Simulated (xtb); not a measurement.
## Molecular dynamics of SiBrF (part 1 of 2)

The run: molecular dynamics of SiBrF, SMILES F[Si]Br. Method and program: GFN2-xTB, GBSA solvent ch2cl2 (xtb 6.7.1).

The geometry was optimised with GFN2-xTB.

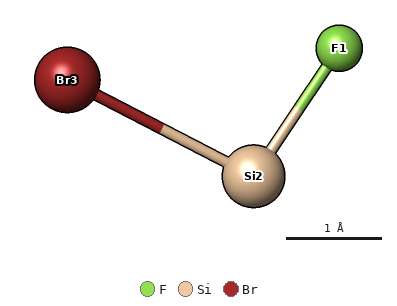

Figure 1. The starting structure (ball-and-stick view, seen on its broad side; atoms are numbered from 1 in the order of the input). Bond lengths as drawn: Br–Si 2.24 Å and F–Si 1.62 Å.

### The input (geo.gen)
```
3 C
 F Si Br
   1  1      0.36926000      1.26281300      0.33086200
   2  2     -0.73147600      0.29703800     -0.36478900
   3  3      0.35121600     -1.62465100      0.02062700
```

### File detailed.inp
```
$md
   temp=700
   time=0.1
   step=0.5
   dump=5.0
   hmass=1
   shake=0
$end
```

Machine: 1 thread of Arm Neoverse V1, 24 GiB of memory available, shared host.

Run as:
```bash
xtb geo.gen -u 0 --gfn 2 --omd -I detailed.inp --gbsa ch2cl2 | tee geo.out
```

### Output
```
* xtb version 6.7.1
   ID    Z sym.   atoms
    1    9 F      1
    2   14 Si     2
    3   35 Br     3

           -------------------------------------------------
          |                Calculation Setup                |
           -------------------------------------------------

          program call               : xtb geo.gen -u 0 --gfn 2 --omd -I detailed.inp --gbsa ch2cl2
          coordinate file            : geo.gen
          omp threads                :                     1

           -------------------------------------------------
          |                 G F N 2 - x T B                 |
           -------------------------------------------------

      * Hamiltonian:
        H0-scaling (s, p, d)           1.850000    2.230000    2.230000
        zeta-weighting                 0.500000
      * Dispersion:
        s8                             2.700000
        a1                             0.520000
        a2                             5.000000
        s9                             5.000000
      * Repulsion:
        kExp                           1.500000    1.000000
        rExp                           1.000000
      * Coulomb:
        alpha                          2.000000
        third order                    shell-resolved
        anisotropic                    true
        a3                             3.000000
        a5                             4.000000
        cn-shift                       1.200000
        cn-exp                         4.000000
        max-rad                        5.000000

      * Solvation model:               GBSA
        Solvent                        ch2cl2
        Parameter file                 internal GFN2-xTB/GBSA
        Dielectric constant                8.9300E+00
        Reference state                gsolv [1 M gas/solution]
        Free energy shift                  4.4408E-03 Eh       2.7867E+00 kcal/mol
        Temperature                        7.0000E+02 K
        Density                            1.3300E+00 kg/L
        Solvent mass                       8.4930E+01 g/mol
        Interaction kernel             Still
        Born radius scaling (c1)           1.4917E+00
        Born radii integrator          GBOBC
        Born offset                        0.0000E+00 a0       0.0000E+00 AA
        H-bond correction              false
        Ion screening                  false
        Surface tension                    1.0000E-05 Eh       1.5569E+01 dyn/cm
        Grid points                               230 per atom

          ...................................................
          :                      SETUP                      :
          :.................................................:
          :  # basis functions                  24          :
          :  # atomic orbitals                  22          :
          :  # shells                            8          :
          :  # electrons                        18          :
          :  max. iterations                   250          :
          :  Hamiltonian                  GFN2-xTB          :
          :  restarted?                      false          :
          :  GBSA solvation                   true          :
          :  PC potential                    false          :
          :  electronic temp.          300.0000000     K    :
          :  accuracy                    1.0000000          :
          :  -> integral cutoff          0.2500000E+02      :
          :  -> integral neglect         0.1000000E-07      :
          :  -> SCF convergence          0.1000000E-05 Eh   :
          :  -> wf. convergence          0.1000000E-03 e    :
          :  Broyden damping             0.4000000          :
          :  net charge                          0          :
          :  unpaired electrons                  0          :
          ...................................................

 iter      E             dE          RMSdq      gap      omega  full diag
   1    -10.5983324 -0.105983E+02  0.123E+01    3.39       0.0  T
   2    -10.6231879 -0.248556E-01  0.838E+00    2.91       1.0  T
   3    -10.6276557 -0.446775E-02  0.467E+00    2.79       1.0  T
   4    -10.6279915 -0.335795E-03  0.147E+00    2.83       1.0  T
   5    -10.6282076 -0.216110E-03  0.380E-01    2.94       1.0  T
   6    -10.6282257 -0.181636E-04  0.427E-01    2.91       1.0  T
   7    -10.6280991  0.126638E-03  0.436E-01    2.99       1.0  T
   8    -10.6282166 -0.117464E-03  0.329E-01    2.90       1.0  T
   9    -10.6282954 -0.788556E-04  0.119E-01    2.92       1.0  T
  10    -10.6283095 -0.140849E-04  0.422E-02    2.94       1.4  T
  11    -10.6283114 -0.186726E-05  0.574E-03    2.94      10.1  T
  12    -10.6283111  0.290145E-06  0.170E-02    2.94       3.4  T
  13    -10.6283114 -0.307367E-06  0.629E-04    2.94      91.8  T
  14    -10.6283114  0.296367E-09  0.637E-04    2.94      90.6  T

   *** convergence criteria satisfied after 14 iterations ***

         #    Occupation            Energy/Eh            Energy/eV
      -------------------------------------------------------------
         1        2.0000           -0.8675044             -23.6060
       ...           ...                  ...                  ...
         3        2.0000           -0.6254272             -17.0187
         4        2.0000           -0.5345398             -14.5456
         5        2.0000           -0.5342537             -14.5378
         6        2.0000           -0.5018200             -13.6552
         7        2.0000           -0.4278588             -11.6426
         8        2.0000           -0.4258377             -11.5876
         9        2.0000           -0.3998008             -10.8791 (HOMO)
        10                         -0.2918194              -7.9408 (LUMO)
        11                         -0.2218173              -6.0360
        12                         -0.1729667              -4.7067
        13                         -0.0669283              -1.8212
        14                         -0.0348106              -0.9472
       ...                                ...                  ...
        22                          0.9196743              25.0256
      -------------------------------------------------------------
                  HL-Gap            0.1079814 Eh            2.9383 eV
             Fermi-level           -0.3458101 Eh           -9.4100 eV

 SCC (total)                   0 d,  0 h,  0 min,  0.003 sec
 SCC setup                      ...        0 min,  0.000 sec (  3.838%)
 Dispersion                     ...        0 min,  0.000 sec (  0.592%)
 classical contributions        ...        0 min,  0.000 sec (  0.151%)
 integral evaluation            ...        0 min,  0.000 sec ( 14.763%)
 iterations                     ...        0 min,  0.002 sec ( 62.696%)
 molecular gradient             ...        0 min,  0.000 sec ( 15.940%)
 printout                       ...        0 min,  0.000 sec (  1.633%)

         :::::::::::::::::::::::::::::::::::::::::::::::::::::
         ::                     SUMMARY                     ::
         :::::::::::::::::::::::::::::::::::::::::::::::::::::
         :: total energy             -10.611644780828 Eh    ::
         :: w/o Gsasa/hb/shift       -10.610126321773 Eh    ::
         :: gradient norm              0.006550890635 Eh/a0 ::
         :: HOMO-LUMO gap              2.938323984959 eV    ::
         ::.................................................::
         :: SCC energy               -10.628311382656 Eh    ::
         :: -> isotropic ES            0.028353424272 Eh    ::
         :: -> anisotropic ES          0.001936657207 Eh    ::
         :: -> anisotropic XC         -0.012210047163 Eh    ::
         :: -> dispersion             -0.001634075206 Eh    ::
         :: -> Gsolv                  -0.005494147188 Eh    ::
         ::    -> Gelec               -0.003975688134 Eh    ::
         ::    -> Gsasa               -0.005959288228 Eh    ::
         ::    -> Ghb                  0.000000000000 Eh    ::
         ::    -> Gshift               0.004440829173 Eh    ::
         :: repulsion energy           0.016666601828 Eh    ::
         :: add. restraining           0.000000000000 Eh    ::
         :: total charge               0.000000000000 e     ::
         :::::::::::::::::::::::::::::::::::::::::::::::::::::

      -----------------------------------------------------------
     |                   =====================                   |
     |                        A N C O P T                        |
     |                   =====================                   |
     |               Approximate Normal Coordinate               |
     |                Rational Function Optimizer                |
      -----------------------------------------------------------

          ...................................................
          :                      SETUP                      :
          :.................................................:
          :   optimization level             loose          :
          :   max. optcycles                   200          :
          :   ANC micro-cycles                  20          :
          :   degrees of freedom                 3          :
          :.................................................:
          :   RF solver                   davidson          :
          :   write xtbopt.log                true          :
          :   linear?                        false          :
          :   energy convergence         0.5000000E-04 Eh   :
          :   grad. convergence          0.4000000E-02 Eh/α :
          :   maximum RF displ.          1.0000000          :
          :   Hlow (freq-cutoff)         0.1000000E-01      :
          :   Hmax (freq-cutoff)         5.0000000          :
          :   S6 in model hess.         20.0000000          :
          ...................................................

generating ANC from exact Hessian ...
Using Lindh-Hessian (1995)
 Shifting diagonal of input Hessian by    2.7853913930479673E-003
 Lowest  eigenvalues of input Hessian
    0.000000    0.000000    0.000000    0.000000    0.000000    0.000000
    0.010000    0.140637    1.474689
 Highest eigenvalues
    0.000000    0.000000    0.000000    0.010000    0.140637    1.474689

........................................................................
.............................. CYCLE    1 ..............................
........................................................................

 iter      E             dE          RMSdq      gap      omega  full diag
   1    -10.6283114 -0.106283E+02  0.454E-04    2.94       0.0  T
   2    -10.6283114 -0.200197E-09  0.272E-04    2.94     212.2  T
   3    -10.6283114 -0.443379E-10  0.785E-05    2.94     735.7  T
     SCC iter.                  ...        0 min,  0.001 sec
     gradient                   ...        0 min,  0.000 sec
 * total energy  :   -10.6116448 Eh     change       -0.4162004E-09 Eh
   gradient norm :     0.0065458 Eh/α   predicted     0.0000000E+00 (-100.00%)
   displ. norm   :     0.1076819 α      lambda       -0.2971145E-03
   maximum displ.:     0.1015482 α      in ANC's #1, #2, #3, ...

........................................................................
.............................. CYCLE    2 ..............................
........................................................................

 iter      E             dE          RMSdq      gap      omega  full diag
   1    -10.6267934 -0.106268E+02  0.680E-01    2.97       0.0  T
   2    -10.6268538 -0.604582E-04  0.370E-01    2.93       1.0  T
   3    -10.6268590 -0.520364E-05  0.225E-01    2.95       1.0  T
   4    -10.6268682 -0.912143E-05  0.585E-02    2.93       1.0  T
   5    -10.6268683 -0.103328E-06  0.147E-02    2.94       3.9  T
   6    -10.6268683 -0.417129E-07  0.451E-03    2.94      12.8  T
   7    -10.6268683 -0.506707E-08  0.286E-03    2.94      20.2  T
   8    -10.6268683 -0.341253E-08  0.142E-03    2.94      40.5  T
   9    -10.6268683 -0.911793E-09  0.554E-04    2.94     104.2  T
  10    -10.6268683 -0.829363E-10  0.303E-04    2.94     190.8  T
     SCC iter.                  ...        0 min,  0.001 sec
     gradient                   ...        0 min,  0.000 sec
 * total energy  :   -10.6115374 Eh     change        0.1073429E-03 Eh
   gradient norm :     0.0050147 Eh/α   predicted    -0.1502810E-03 (-240.00%)
   displ. norm   :     0.1099778 α      lambda       -0.4583053E-03
   maximum displ.:     0.1095205 α      in ANC's #1, #2, #3, ...

........................................................................
.............................. CYCLE    3 ..............................
........................................................................

 iter      E             dE          RMSdq      gap      omega  full diag
   1    -10.6265237 -0.106265E+02  0.608E-01    2.90       0.0  T
   2    -10.6265290 -0.526026E-05  0.389E-01    2.90       1.0  T
   3    -10.6265339 -0.489882E-05  0.858E-02    2.90       1.0  T
   4    -10.6265354 -0.145027E-05  0.552E-02    2.90       1.0  T
   5    -10.6265358 -0.451489E-06  0.407E-02    2.90       1.4  T
   6    -10.6265365 -0.731849E-06  0.223E-02    2.90       2.6  T
   7    -10.6265368 -0.227640E-06  0.584E-03    2.89       9.9  T
   8    -10.6265368 -0.791854E-08  0.306E-03    2.89      18.9  T
   9    -10.6265368 -0.186002E-08  0.117E-03    2.89      49.1  T
  10    -10.6265368 -0.482620E-09  0.343E-04    2.89     168.5  T
  11    -10.6265368 -0.193587E-10  0.104E-04    2.89     555.9  T
     SCC iter.                  ...        0 min,  0.001 sec
     gradient                   ...        0 min,  0.001 sec
 * total energy  :   -10.6116500 Eh     change       -0.1125990E-03 Eh
   gradient norm :     0.0047953 Eh/α   predicted    -0.2319244E-03 ( 105.97%)
   displ. norm   :     0.0429128 α      lambda       -0.1967811E-03
   maximum displ.:     0.0366066 α      in ANC's #2, #1, #3, ...

........................................................................
.............................. CYCLE    4 ..............................
........................................................................

 iter      E             dE          RMSdq      gap      omega  full diag
   1    -10.6277700 -0.106278E+02  0.397E-01    2.90       0.0  T
   2    -10.6278102 -0.401562E-04  0.191E-01    2.93       1.0  T
   3    -10.6278180 -0.782494E-05  0.134E-01    2.93       1.0  T
   4    -10.6278218 -0.381960E-05  0.737E-02    2.93       1.0  T
   5    -10.6278234 -0.160185E-05  0.502E-02    2.93       1.2  T
   6    -10.6278245 -0.111445E-05  0.146E-02    2.93       4.0  T
   7    -10.6278246 -0.531314E-07  0.689E-03    2.93       8.4  T
   8    -10.6278246 -0.165385E-07  0.230E-03    2.93      25.1  T
   9    -10.6278246 -0.793937E-09  0.790E-04    2.93      73.1  T
  10    -10.6278246 -0.218458E-09  0.281E-04    2.93     205.6  T
     SCC iter.                  ...        0 min,  0.001 sec
     gradient                   ...        0 min,  0.000 sec
 * total energy  :   -10.6117021 Eh     change       -0.5201614E-04 Eh
   gradient norm :     0.0036233 Eh/α   predicted    -0.9857098E-04 (  89.50%)
   displ. norm   :     0.0175700 α      lambda       -0.5058337E-04
   maximum displ.:     0.0151126 α      in ANC's #2, #1, #3, ...

........................................................................
.............................. CYCLE    5 ..............................
........................................................................
```

The xtb run behind this (3 atoms in its input) took 0.36 s on one thread of Arm Neoverse V1. The machine was shared with other jobs.
